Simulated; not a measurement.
# Ca2RuO3: the cost of one run

Method: DFT PBE, scalar-relativistic, plane waves, PAW, unless a step names another level.

4 further runs of the same task are left out: 3 that didn't finish, 1 set aside as unsound or not needed.

## (1) The structure to begin with

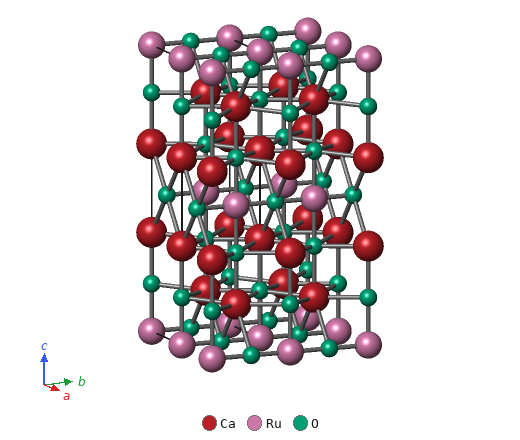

Start, viewed slightly off an axis; calcium red, ruthenium pink, oxygen teal. 2×2×1 cells are drawn. Atoms on the faces are drawn again on the opposite ones. The cell drawn here is the conventional one.

Coordinates:

```
Ca Ru O
1.0
    -1.64697    1.87130    6.40681
     1.64697   -1.87130    6.40681
     1.64697    1.87130   -6.40681
Ca Ru O
2 1 3
Cartesian
  0.0000 0.0000 4.4258
  0.0000 0.0000 8.3879
  0.0000 0.0000 0.0000
  0.0000 1.8713 0.0000
  0.0000 0.0000 10.6871
  0.0000 0.0000 2.1266
```

It came out lowest among 14 distinct ends of the trial cells. At a tolerance of 0.05 Å it has space group Immm (No. 71).

## (2) A stricter relaxation, on the response runs' mesh and smearing

File input.yaml:

```yaml
crystal:
  lattice:
    - [-1.6469712125, 1.8712986875, 6.4068057138]
    - [1.6469712125, -1.8712986875, 6.4068057138]
    - [1.6469712125, 1.8712986875, -6.4068057138]
  atoms:
    - { symbol: Ca, position: [0.3453947252, 0.3453947252, 0.0] }
    - { symbol: Ca, position: [0.6546052748, 0.6546052748, 0.0] }
    - { symbol: Ru, position: [0.0, 0.0, 0.0] }
    - { symbol: O, position: [0.5, 0.0, 0.5] }
    - { symbol: O, position: [0.83403935, 0.83403935, 0.0] }
    - { symbol: O, position: [0.16596065, 0.16596065, 0.0] }
basis:
  ecutwfc: 420
kpoints:
  mp_grid: { grid: [12, 12, 12] }
hamiltonian:
  xc: pbe
scf:
  occupations: { method: gaussian, width: 0.1 }
output:
  forces: true
  stress: true
  eigenvalues: true
relax:
  adjacent_minimum: "off"
  f_tol: 0.001
  max_steps: 60
  cell: { stress_tol: 0.01 }
```

Run with:

```console
dft run input.yaml --threads 3 --pin off --max-ram 7680MiB --backend cpu --events-out ev --progress --plain --runs-dir out
```

What time and memory should one allow on 3 threads of Intel Xeon at 2.50GHz (Skylake/Cascade Lake), shared host?

About 2.2 min, with a peak of 0.81 GiB.
